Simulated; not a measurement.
**Single-point calculation of SiC**

System: SiC (8 atoms in the cell).
Method: DFT, PBE, plane waves, PAW, spin-polarised.

Figures and captions count atoms from 1; the log counts them from 0 in places.

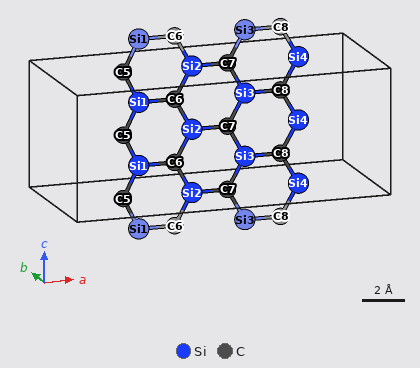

**Figure 1.** The input geometry (ball-and-stick view of the 2 repeat of the cell, with the vacuum cut short, seen slightly off an axis; neighbours outside the cell are drawn fainter; atoms are numbered from 1 in the order of the input). An atom can appear more than once, as a periodic image. Near neighbours in the periodic cell (some may lie outside the picture): Si has 3 C at 1.75 to 1.82 Å; Si has 2 C at 1.81 Å; C has 2 Si at 1.75 Å; C has 3 Si at 1.79 to 1.82 Å.

## The input
```yaml
crystal:
  lattice:
    - [17.9, 0.0, 0.0]
    - [0.0, 9.3, 0.0]
    - [0.0, 0.0, 3.127046164]
  atoms:
    - { symbol: Si, position: [0.2986447474, 0.5, 0.5], spin: 1.0 }
    - { symbol: Si, position: [0.4487612823, 0.5, 0.0] }
    - { symbol: Si, position: [0.5984475422, 0.5, 0.5] }
    - { symbol: Si, position: [0.7498738136, 0.5, 0.0], spin: -1.0 }
    - { symbol: C, position: [0.2552568582, 0.5, 0.0], spin: 1.0 }
    - { symbol: C, position: [0.400216033, 0.5, 0.5] }
    - { symbol: C, position: [0.5494818979, 0.5, 0.0] }
    - { symbol: C, position: [0.6993178253, 0.5, 0.5], spin: -1.0 }
basis:
  ecutwfc: "29.4 Ry"
kpoints:
  mp_grid: { grid: [1, 1, 17] }
hamiltonian:
  xc: pbe
scf:
  occupations: { method: gaussian, width: 0.001 }
output:
  forces: true
  eigenvalues: true
  stress: true
magnetization:
  spin_polarized: true
```

Run on 4 threads of AMD EPYC (Zen 5), 16 GiB of memory available, shared host.

Launch command:
```bash
dft run input.yaml --threads 4 --pin off --max-ram 11264MiB --backend cpu --events-out ev --progress --plain --runs-dir out
```

## Log
```
Warning: basis.ecutwfc = 400.00737781602356 eV is below the records' recommended 420 eV, and the density's cutoff is lower with it unless basis.ecutrho_ratio is high enough to keep the records' density cutoff: compare with a run at a higher cutoff
Engine: dft, x86_64-unknown-linux-gnu
Pseudopotentials: kind: paw
Pseudopotential: Si, paw, valence charge 4, recommended cutoff 420 eV (normal), Si.paw
Pseudopotential: C, paw, valence charge 4, recommended cutoff 420 eV (normal), C.paw
Functional definition: PBE
  parameter kappa = 0.804
  parameter beta = 0.06672455060314922
  exchange = pbe_x(kappa = kappa, mu = beta*pi^2/3)
  correlation = pbe_c(beta = beta)
Crystal: 8 atoms, lattice volume = 520.559 Å³
Basis set: ecut = 400.00737781602356 eV, 9403 PW (Γ), exchange–correlation on 240×128×48 points (8 copies of the dense FFT grid, shifted against one another)
Bands: 26, of which v1, the nominal top of the filled ones, is band 16 counted from 1 (15 counted from 0)
Symmetry: 4 space group operations
Space group: Pmm2 (ITA 25), of the structure as read, at distance tolerance 8.0e-5 Å
Magnetic group: BNS 25.57 (UNI 155), of the structure as read, at distance tolerance 8.0e-5 Å
k-points: 9 of 17
Non-local potential: Si, projectors of the file, l = 0: 2, l = 1: 2, l = 2: 2
Non-local potential: C, projectors of the file, l = 0: 2, l = 1: 2, l = 2: 1
PAW form: soft (Blöchl's): semilocal exchange-correlation on the pseudo side does not see the compensation charge
PAW one-centre angular grid: Si, 110 points (default); XC on 64 Gauss nodes
PAW one-centre angular grid: C, 110 points (default); XC on 64 Gauss nodes
Initial density: superposition of atomic densities (neutral atoms: chi_scale 0, normalization atom)
Starting moments: Σ|m| = 4 μB on 4 of 8 sites
Starting magnetic order: compensated ferrimagnet; no operation exchanges its spin sublattices
Initial wavefunctions: pseudopotential atomic-orbital guess
Functional: x = pbe(κ = 0.804, μ = 0.2195149727645171), c = pbe(β = 0.06672455060314922)
SCF iter   1: F=—  HF=-3550.183569 eV  |F-HF|=—  |Δ(HF+E_count)|=         —  Δρ=4.18e-2 (↑3.70e-2 ↓4.18e-2)  dr2=6.77e1  dr2_m=9.69e-1  M=0.000 μB ∫|m|=0.372 μB  β_m=0.30  ethr=3.10e-3  ⟨swp⟩=8.2  Hψ=3035  notcnv=0  defer=10
preconditioner: auto → Resta (q_TF=auto, 1.714 Å⁻¹)  ε∞=1.7  [insulator: Δε(μ)=0.558 eV  Ē_g=11.091 eV  σ=0.001 eV  W_gap=1.00  n_scr=40 (ndim 8)  ℏωp=9.1 eV  f_vac=0.607  D(μ)=0.00/eV (n_scr^D=0)  ε∞_Penn≈1.7  vacuum switching on, ρ_ref=8.9e-3 e/Å³]
spin=Collinear: Resta preconditioning applied to the charge; magnetization (m = ρ↑ − ρ↓) channel mixes plain (no charge-response kernel on spin).
SCF iter   2: F=—  HF=-3559.312897 eV  |F-HF|=—  |Δ(HF+E_count)|=    9.13e0  Δρ=4.02e-2 (↑4.02e-2 ↓2.63e-2)  dr2=2.73e2  dr2_m=3.27e-1  M=-0.235 μB ∫|m|=0.858 μB  β_m=0.30  ethr=3.10e-3  ⟨swp⟩=9.2  Hψ=2196  notcnv=0  defer=52
SCF iter   3: F=—  HF=-3543.194879 eV  |F-HF|=—  |Δ(HF+E_count)|=    1.61e1  Δρ=2.17e-2 (↑1.29e-2 ↓2.17e-2)  dr2=3.71e1  dr2_m=2.36e-1  M=-0.235 μB ∫|m|=0.394 μB  β_m=0.30  ethr=3.10e-3  ⟨swp⟩=5.0  Hψ=1535  notcnv=0  defer=78
SCF iter   4: F=—  HF=-3539.619300 eV  |F-HF|=—  |Δ(HF+E_count)|=    3.58e0  Δρ=1.31e-2 (↑7.03e-3 ↓1.31e-2)  dr2=1.18e0  dr2_m=2.46e-1  M=0.706 μB ∫|m|=1.816 μB  β_m=0.30  ethr=3.10e-3  ⟨swp⟩=4.2  Hψ=1099  notcnv=0  defer=70
SCF iter   5: F=—  HF=-3539.584224 eV  |F-HF|=—  |Δ(HF+E_count)|=   3.51e-2  Δρ=7.42e-3 (↑5.62e-3 ↓7.42e-3)  dr2=4.74e-1  dr2_m=1.13e-1  M=0.471 μB ∫|m|=1.831 μB  β_m=0.30  ethr=3.10e-3  ⟨swp⟩=1.6  Hψ=629  notcnv=0  defer=70
SCF iter   6: F=—  HF=-3539.615653 eV  |F-HF|=—  |Δ(HF+E_count)|=   3.14e-2  Δρ=6.65e-3 (↑3.78e-3 ↓6.65e-3)  dr2=2.23e-1  dr2_m=1.15e-1  M=0.706 μB ∫|m|=1.934 μB  β_m=0.30  ethr=1.48e-3  ⟨swp⟩=4.0  Hψ=777  notcnv=0  defer=74
SCF iter   7: F=—  HF=-3539.671767 eV  |F-HF|=—  |Δ(HF+E_count)|=   5.61e-2  Δρ=4.34e-3 (↑3.37e-3 ↓4.34e-3)  dr2=9.25e-2  dr2_m=6.88e-2  M=0.706 μB ∫|m|=1.948 μB  β_m=0.30  ethr=6.98e-4  ⟨swp⟩=2.4  Hψ=629  notcnv=0  defer=69
SCF iter   8: F=—  HF=-3539.726369 eV  |F-HF|=—  |Δ(HF+E_count)|=   5.46e-2  Δρ=3.02e-3 (↑3.02e-3 ↓2.84e-3)  dr2=6.39e-2  dr2_m=3.74e-2  M=0.471 μB ∫|m|=1.970 μB  β_m=0.30  ethr=2.89e-4  ⟨swp⟩=2.3  Hψ=614  notcnv=0  defer=69
SCF iter   9: F=—  HF=-3539.755077 eV  |F-HF|=—  |Δ(HF+E_count)|=   2.87e-2  Δρ=2.32e-3 (↑2.26e-3 ↓2.32e-3)  dr2=3.47e-2  dr2_m=2.33e-2  M=0.471 μB ∫|m|=2.000 μB  β_m=0.30  ethr=2.00e-4  ⟨swp⟩=1.9  Hψ=533  notcnv=0  defer=65
Mixer restart at iter 9: flushing history
spin-set hold released at iteration 9 (site moments contracting): the magnetisation degrees of freedom join the quasi-Newton model from the next iteration; the mixer history was flushed
SCF iter  10: F=—  HF=-3539.784069 eV  |F-HF|=—  |Δ(HF+E_count)|=   2.90e-2  Δρ=2.56e-3 (↑1.65e-3 ↓2.56e-3)  dr2=1.71e-1  dr2_m=1.82e-2  M=0.706 μB ∫|m|=2.012 μB  β_m=0.16  ethr=1.09e-4  ⟨swp⟩=4.5  Hψ=759  notcnv=0  defer=62  recentre
SCF iter  11: F=—  HF=-3539.770364 eV  |F-HF|=—  |Δ(HF+E_count)|=   1.37e-2  Δρ=1.93e-3 (↑1.93e-3 ↓1.92e-3)  dr2=2.86e-2  dr2_m=1.63e-2  M=0.471 μB ∫|m|=2.017 μB  β_m=0.03  ethr=1.09e-4  ⟨swp⟩=3.3  Hψ=719  notcnv=0  defer=64
SCF iter  12: F=—  HF=-3539.775314 eV  |F-HF|=—  |Δ(HF+E_count)|=   4.95e-3  Δρ=1.73e-3 (↑1.68e-3 ↓1.73e-3)  dr2=1.50e-2  dr2_m=1.30e-2  M=0.471 μB ∫|m|=2.027 μB  β_m=0.05  ethr=8.93e-5  ⟨swp⟩=1.6  Hψ=463  notcnv=0  defer=65
SCF iter  13: F=—  HF=-3539.787661 eV  |F-HF|=—  |Δ(HF+E_count)|=   1.23e-2  Δρ=1.25e-3 (↑1.23e-3 ↓1.25e-3)  dr2=7.18e-3  dr2_m=6.87e-3  M=0.471 μB ∫|m|=2.044 μB  β_m=0.60  ethr=4.68e-5  ⟨swp⟩=3.3  Hψ=688  notcnv=0  defer=66
SCF iter  14: F=—  HF=-3539.810075 eV  |F-HF|=—  |Δ(HF+E_count)|=   2.24e-2  Δρ=1.48e-3 (↑1.28e-3 ↓1.48e-3)  dr2=1.85e-1  dr2_m=4.27e-3  M=0.706 μB ∫|m|=2.066 μB  β_m=0.50  ethr=2.24e-5  ⟨swp⟩=4.5  Hψ=987  notcnv=0  defer=66  recentre
SCF iter  15: F=—  HF=-3539.802722 eV  |F-HF|=—  |Δ(HF+E_count)|=   7.35e-3  Δρ=1.37e-4 (↑1.37e-4 ↓1.26e-4)  dr2=1.47e-3  dr2_m=4.75e-5  M=0.471 μB ∫|m|=2.087 μB  β_m=0.63  ethr=2.24e-5  ⟨swp⟩=3.2  Hψ=596  notcnv=0  defer=66
SCF iter  16: F=—  HF=-3539.802672 eV  |F-HF|=—  |Δ(HF+E_count)|=   4.97e-5  Δρ=1.10e-4 (↑1.10e-4 ↓1.06e-4)  dr2=1.09e-3  dr2_m=2.65e-5  M=0.471 μB ∫|m|=2.088 μB  β_m=0.64  ethr=4.60e-6  ⟨swp⟩=2.0  Hψ=535  notcnv=0  defer=66
SCF iter  17: F=—  HF=-3539.802612 eV  |F-HF|=—  |Δ(HF+E_count)|=   6.03e-5  Δρ=9.44e-5 (↑9.44e-5 ↓9.25e-5)  dr2=8.56e-4  dr2_m=2.00e-5  M=0.471 μB ∫|m|=2.089 μB  β_m=0.56  ethr=3.41e-6  ⟨swp⟩=1.7  Hψ=437  notcnv=0  defer=66
SCF iter  18: F=—  HF=-3539.802575 eV  |F-HF|=—  |Δ(HF+E_count)|=   3.63e-5  Δρ=8.52e-5 (↑8.01e-5 ↓8.52e-5)  dr2=6.33e-4  dr2_m=1.58e-5  M=0.471 μB ∫|m|=2.090 μB  β_m=0.78  ethr=2.68e-6  ⟨swp⟩=1.7  Hψ=427  notcnv=0  defer=66
SCF iter  19: F=—  HF=-3539.802752 eV  |F-HF|=—  |Δ(HF+E_count)|=   1.77e-4  Δρ=1.20e-3 (↑1.10e-3 ↓1.20e-3)  dr2=1.25e-1  dr2_m=3.20e-3  M=0.681 μB ∫|m|=2.072 μB  β_m=0.43  ethr=1.98e-6  ⟨swp⟩=1.7  Hψ=432  notcnv=0  defer=66  recentre
SCF iter  20: F=—  HF=-3539.802662 eV  |F-HF|=—  |Δ(HF+E_count)|=   9.03e-5  Δρ=9.17e-4 (↑8.41e-4 ↓9.17e-4)  dr2=7.31e-2  dr2_m=1.86e-3  M=0.635 μB ∫|m|=2.075 μB  β_m=0.33  ethr=1.98e-6  ⟨swp⟩=1.2  Hψ=413  notcnv=0  defer=66
SCF iter  21: F=—  HF=-3539.802668 eV  |F-HF|=—  |Δ(HF+E_count)|=   5.69e-6  Δρ=1.03e-4 (↑9.85e-5 ↓1.03e-4)  dr2=1.03e-3  dr2_m=2.27e-5  M=0.471 μB ∫|m|=2.090 μB  β_m=0.33  ethr=1.98e-6  ⟨swp⟩=2.7  Hψ=477  notcnv=0  defer=66
SCF iter  22: F=—  HF=-3539.802656 eV  |F-HF|=—  |Δ(HF+E_count)|=   1.16e-5  Δρ=1.03e-4 (↑9.58e-5 ↓1.03e-4)  dr2=9.85e-4  dr2_m=2.28e-5  M=0.471 μB ∫|m|=2.090 μB  β_m=0.25  ethr=1.98e-6  ⟨swp⟩=1.4  Hψ=427  notcnv=0  defer=66
SCF iter  23: F=—  HF=-3539.802701 eV  |F-HF|=—  |Δ(HF+E_count)|=   4.47e-5  Δρ=1.12e-4 (↑1.04e-4 ↓1.12e-4)  dr2=1.16e-3  dr2_m=2.69e-5  M=0.471 μB ∫|m|=2.090 μB  β_m=0.52  ethr=1.98e-6  ⟨swp⟩=1.3  Hψ=411  notcnv=0  defer=66
SCF iter  24: F=—  HF=-3539.802682 eV  |F-HF|=—  |Δ(HF+E_count)|=   1.87e-5  Δρ=1.12e-4 (↑1.04e-4 ↓1.12e-4)  dr2=1.11e-3  dr2_m=2.80e-5  M=0.471 μB ∫|m|=2.091 μB  β_m=0.76  ethr=1.98e-6  ⟨swp⟩=1.6  Hψ=430  notcnv=0  defer=66
SCF iter  25: F=—  HF=-3539.802640 eV  |F-HF|=—  |Δ(HF+E_count)|=   4.22e-5  Δρ=1.04e-4 (↑9.56e-5 ↓1.04e-4)  dr2=9.45e-4  dr2_m=2.38e-5  M=0.471 μB ∫|m|=2.090 μB  β_m=0.88  ethr=1.98e-6  ⟨swp⟩=1.0  Hψ=402  notcnv=0  defer=66
SCF iter  26: F=—  HF=-3539.802570 eV  |F-HF|=—  |Δ(HF+E_count)|=   6.98e-5  Δρ=6.75e-5 (↑6.22e-5 ↓6.75e-5)  dr2=3.96e-4  dr2_m=1.02e-5  M=0.474 μB ∫|m|=2.090 μB  β_m=0.92  ethr=1.98e-6  ⟨swp⟩=1.0  Hψ=402  notcnv=0  defer=66
SCF iter  27: F=—  HF=-3539.803462 eV  |F-HF|=—  |Δ(HF+E_count)|=   8.92e-4  Δρ=1.36e-3 (↑1.25e-3 ↓1.36e-3)  dr2=1.61e-1  dr2_m=4.12e-3  M=0.706 μB ∫|m|=2.071 μB  β_m=0.47  ethr=1.24e-6  ⟨swp⟩=3.3  Hψ=506  notcnv=0  defer=66  recentre
SCF iter  28: F=—  HF=-3539.802995 eV  |F-HF|=—  |Δ(HF+E_count)|=   4.67e-4  Δρ=1.35e-3 (↑1.24e-3 ↓1.35e-3)  dr2=1.59e-1  dr2_m=4.05e-3  M=0.705 μB ∫|m|=2.071 μB  β_m=0.02  ethr=1.24e-6  ⟨swp⟩=1.2  Hψ=424  notcnv=0  defer=66
SCF iter  29: F=—  HF=-3539.802846 eV  |F-HF|=—  |Δ(HF+E_count)|=   1.49e-4  Δρ=1.31e-3 (↑1.21e-3 ↓1.31e-3)  dr2=1.50e-1  dr2_m=3.83e-3  M=0.699 μB ∫|m|=2.071 μB  β_m=0.12  ethr=1.24e-6  ⟨swp⟩=1.2  Hψ=410  notcnv=0  defer=66
SCF iter  30: F=—  HF=-3539.802664 eV  |F-HF|=—  |Δ(HF+E_count)|=   1.82e-4  Δρ=9.94e-5 (↑9.45e-5 ↓9.94e-5)  dr2=1.00e-3  dr2_m=2.01e-5  M=0.471 μB ∫|m|=2.090 μB  β_m=0.15  ethr=1.24e-6  ⟨swp⟩=3.6  Hψ=542  notcnv=0  defer=66
SCF iter  31: F=—  HF=-3539.802591 eV  |F-HF|=—  |Δ(HF+E_count)|=   7.31e-5  Δρ=9.33e-5 (↑8.58e-5 ↓9.33e-5)  dr2=7.53e-4  dr2_m=1.94e-5  M=0.471 μB ∫|m|=2.090 μB  β_m=0.10  ethr=1.24e-6  ⟨swp⟩=1.8  Hψ=463  notcnv=0  defer=66
SCF iter  32: F=—  HF=-3539.803292 eV  |F-HF|=—  |Δ(HF+E_count)|=   7.02e-4  Δρ=1.36e-3 (↑1.25e-3 ↓1.36e-3)  dr2=1.61e-1  dr2_m=4.10e-3  M=0.706 μB ∫|m|=2.071 μB  β_m=0.05  ethr=1.24e-6  ⟨swp⟩=3.3  Hψ=497  notcnv=0  defer=66  recentre
SCF iter  33: F=—  HF=-3539.802564 eV  |F-HF|=—  |Δ(HF+E_count)|=   7.28e-4  Δρ=3.60e-5 (↑3.29e-5 ↓3.60e-5)  dr2=1.07e-4  dr2_m=2.91e-6  M=0.479 μB ∫|m|=2.090 μB  β_m=0.04  ethr=1.24e-6  ⟨swp⟩=2.2  Hψ=441  notcnv=0  defer=66
SCF iter  34: F=—  HF=-3539.802561 eV  |F-HF|=—  |Δ(HF+E_count)|=   2.90e-6  Δρ=2.05e-5 (↑1.90e-5 ↓2.05e-5)  dr2=4.03e-5  dr2_m=8.77e-7  M=0.488 μB ∫|m|=2.089 μB  β_m=0.05  ethr=3.34e-7  ⟨swp⟩=1.9  Hψ=423  notcnv=0  defer=66
SCF iter  35: F=—  HF=-3539.802314 eV  |F-HF|=—  |Δ(HF+E_count)|=   2.47e-4  Δρ=2.50e-5 (↑2.27e-5 ↓2.50e-5)  dr2=5.03e-5  dr2_m=1.40e-6  M=0.481 μB ∫|m|=2.089 μB  β_m=0.05  ethr=1.26e-7  ⟨swp⟩=2.2  Hψ=538  notcnv=0  defer=66
SCF iter  36: F=—  HF=-3539.802314 eV  |F-HF|=—  |Δ(HF+E_count)|=   1.53e-7  Δρ=1.12e-5 (↑1.05e-5 ↓1.12e-5)  dr2=1.23e-5  dr2_m=2.58e-7  M=0.487 μB ∫|m|=2.089 μB  β_m=0.08  ethr=1.26e-7  ⟨swp⟩=1.0  Hψ=402  notcnv=0  defer=66
SCF iter  37: F=—  HF=-3539.802314 eV  |F-HF|=—  |Δ(HF+E_count)|=   1.32e-8  Δρ=1.05e-5 (↑9.45e-6 ↓1.05e-5)  dr2=8.09e-6  dr2_m=2.52e-7  M=0.483 μB ∫|m|=2.089 μB  β_m=0.11  ethr=3.85e-8  ⟨swp⟩=1.0  Hψ=402  notcnv=0  defer=66
SCF iter  38: F=—  HF=-3539.802314 eV  |F-HF|=—  |Δ(HF+E_count)|=   1.59e-8  Δρ=1.22e-5 (↑1.11e-5 ↓1.22e-5)  dr2=1.15e-5  dr2_m=3.41e-7  M=0.483 μB ∫|m|=2.089 μB  β_m=0.11  ethr=2.53e-8  ⟨swp⟩=1.0  Hψ=402  notcnv=0  defer=66
SCF iter  39: F=—  HF=-3539.802314 eV  |F-HF|=—  |Δ(HF+E_count)|=   3.39e-8  Δρ=5.95e-6 (↑5.36e-6 ↓5.95e-6)  dr2=2.62e-6  dr2_m=8.15e-8  M=0.484 μB ∫|m|=2.089 μB  β_m=0.56  ethr=2.53e-8  ⟨swp⟩=1.0  Hψ=402  notcnv=0  defer=66
SCF iter  40: F=—  HF=-3539.802314 eV  |F-HF|=—  |Δ(HF+E_count)|=   6.47e-9  Δρ=6.49e-6 (↑5.88e-6 ↓6.49e-6)  dr2=3.41e-6  dr2_m=9.38e-8  M=0.484 μB ∫|m|=2.089 μB  β_m=0.78  ethr=8.19e-9  ⟨swp⟩=1.1  Hψ=403  notcnv=0  defer=66
SCF iter  41: F=-3539.802314 eV  HF=-3539.802314 eV  |F-HF|=2.23e-8  |Δ(HF+E_count)|=   1.36e-8  Δρ=6.08e-7 (↑5.48e-7 ↓6.08e-7)  dr2=2.56e-8  dr2_m=7.48e-10  M=0.485 μB ∫|m|=2.089 μB  ethr=3.13e-10  ⟨swp⟩=17.7  Hψ=2985  notcnv=0
SCF 1 converged in 41 iterations: F = -3539.802314 eV  dr2 = 2.56e-8
  greatest PAW one-centre occupation: 0.705 electrons in one spin orbital (limit 2), on the C atom at site 4 (counted from 0), in its partial waves of l = 0
```

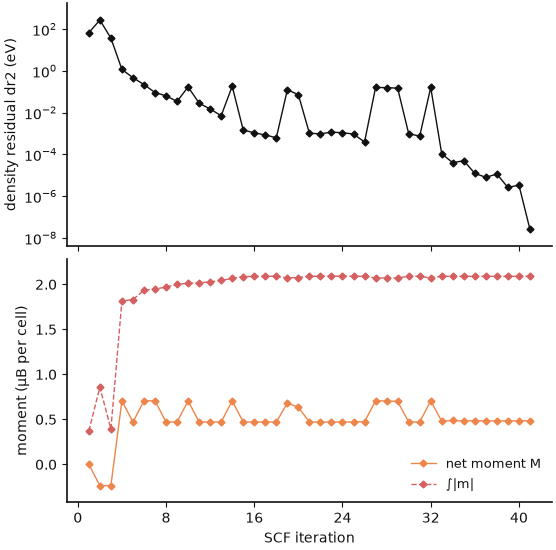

**Figure 2.** Convergence of the self-consistent field: density residual dr2 and magnetic moment against the SCF iteration. The residual falls unevenly and jumps up by a factor of two or more 6 times on the way down. The net moment goes from 0.0 to 0.5 μB per cell.

```
SCF converged after 41 iterations
Magnetization: 0.4846 μB (16.2423 up, 15.7577 down)
Absolute magnetization: 2.0927 μB (∫|ρ↑−ρ↓|, with the PAW one-centre terms)
Spin contamination: 0.7607 ħ² per cell (⟨S²⟩ above its minimum at these occupations)
Per-site moments (μB) at R_I (Å): [(0.00482283276459701, 0.7201379484932515), (0.0025295484956902666, 0.7378673634268728), (-0.01594547081965654, 0.7393802673325987), (-0.08422664144776931, 0.7451927406753819), (0.5344500539453594, 0.7201379484932515), (0.06873812474826373, 0.7378673634268728), (-0.005858860893484431, 0.7393802673325987), (-0.10724643116316612, 0.744800952839625)]
Free energy (F): -3539.802314 eV
Harris-Foulkes:  -3539.802314 eV  (|F-HF|=2.23e-8)
Internal energy: -3539.802294 eV  (E = F + TS)
E sigma→0 (E₀):  -3539.802304 eV
Entropy (-TS):   -0.000020 eV (-0.002 meV/atom)
Fermi energy:    -2.451511 eV
--- Per-component energies (eV) ---
  E_band       = -266.026044
  E_kinetic    = 517.536718
  E_local      = -4476.752530  (includes V_loc(G=0)·N_el)
  E_nonlocal   = 211.669675
  E_hartree    = 1968.662375
  E_xc         = -409.923669
  E_vxc        = -420.430950  (∫ρ·V_xc dr)
  E_paw        = -2447.107019  (= ΣΔE_a)
  E_vpaw       = -35.371820  (= ΣTr[D̂ρ^β])
  E_aug_tail   = 0.000089  (compensation charges beyond the density's cutoff)
  E_ewald      = 1096.112067
  E_smearing   = -0.000020  (= −TS)
  E_closure    = -0.000000  (closes the sum)
  Σ components = -3539.802314   (vs F -3539.802314, Δ=0.00e0)
--- Forces (eV/Å), atoms counted from 1 ---
  atom   1  Si    -0.03008063     0.00000000     0.00000000
  atom   2  Si    -0.03554184     0.00000000     0.00000000
  atom   3  Si    -0.03752409     0.00000000     0.00000000
  atom   4  Si    -0.03505736     0.00000000     0.00000000
  atom   5  C      0.01531748     0.00000000     0.00000000
  atom   6  C      0.03513581     0.00000000     0.00000000
  atom   7  C      0.03653623     0.00000000     0.00000000
  atom   8  C      0.05124818     0.00000000     0.00000000
  max |Σ_I F_I| component: 3.38e-5 eV/Å
--- Stress (GPa, compression-positive) ---
       -0.002431       0.000000       0.000000
        0.000000       0.011939       0.000000
        0.000000       0.000000      -0.023808
  P = ⅓ Tr σ = -0.0048 GPa (-0.048 kbar)
--- Band table (eV; the first three rows and the last of 18) ---
  k-point 0 ↑: bands = ["-16.4524", "-15.8637", "-14.9416", "-13.9132", "-10.0285", "-8.1758", "-6.5099", "-6.0496", "-5.9007", "-5.8875", "-5.5704", "-5.0545", "-5.0106", "-4.6091", "-3.9995", "-3.8784", "-2.2478", "0.0023", "0.4129", "0.8151", "1.0588", "1.2976", "1.5203", "2.1265", "2.6630", "2.6802"]
  k-point 1 ↑: bands = ["-16.4109", "-15.8234", "-14.9042", "-13.8798", "-10.0039", "-8.1746", "-6.4664", "-6.1558", "-6.0798", "-5.8452", "-5.7453", "-5.1936", "-4.9704", "-4.8073", "-3.9619", "-3.8340", "-2.2413", "0.0083", "0.4815", "1.0450", "1.1689", "1.4711", "1.5141", "2.1998", "2.6710", "2.7971"]
  k-point 2 ↑: bands = ["-16.2871", "-15.7033", "-14.7931", "-13.7816", "-9.9376", "-8.1993", "-6.6538", "-6.4258", "-6.3367", "-6.1616", "-5.7188", "-5.4749", "-5.2607", "-4.8508", "-3.8508", "-3.7795", "-2.2384", "0.0155", "0.6621", "1.3390", "1.4772", "1.7415", "1.8667", "2.4264", "2.6644", "3.0639"]
  k-point 8 ↓: bands = ["-14.1937", "-13.8922", "-13.6120", "-12.1824", "-10.7842", "-10.5302", "-10.0373", "-9.5637", "-7.3466", "-6.7242", "-6.0000", "-4.1170", "-3.8106", "-3.5987", "-3.5314", "-2.1320", "-1.8770", "-1.1766", "-0.2698", "0.0172", "0.5418", "1.1896", "2.3117", "2.9144", "3.6357", "4.3754"]
```

## Results in brief

| quantity | value |
| --- | --- |
| outcome | converged |
| electrons treated | 32 |
| free energy | −3539.8023 eV |
| Fermi energy | −2.452 eV |
| gap on the k-point mesh | none (metallic) |
| net moment of the cell | 0.48 μB |
| integrated absolute moment | 2.09 μB |
| largest force (length of the vector) | 0.051 eV/Å |
| wall time | 7.2 s (CPU time 27 s) |
| peak memory | 0.85 GiB |

Settings chosen away from the usual ones: scf.occupations.width set to 0.001 (from 0.05); basis.ecutwfc set to 29.4 Ry (from 420). These settings are looser than, or depart from, a standard set-up, so the numbers are not reference values for this system. Warnings of the run: the cutoff is below the recommended one.
